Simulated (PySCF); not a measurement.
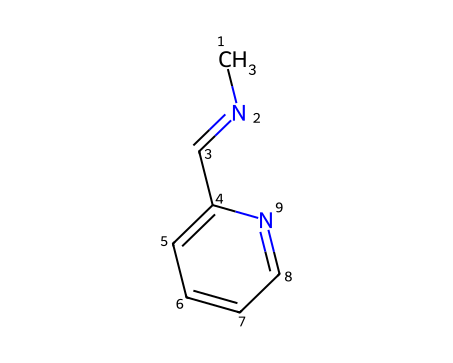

A structural formula, with wedges where it has stereocentres; small numbers name the atoms. The configuration is that of a computed structure (PBE0-D3(BJ)/def2-SVP).

### Assign CIP descriptors.

N2=C3: E.

### Write the isomeric SMILES.

C/N=C/c1ccccn1

Cost: the PBE0-D3(BJ)/def2-SVP geometry optimisation behind this (17 atoms in its input) needed 70 s of wall time on one thread (processor not recorded).
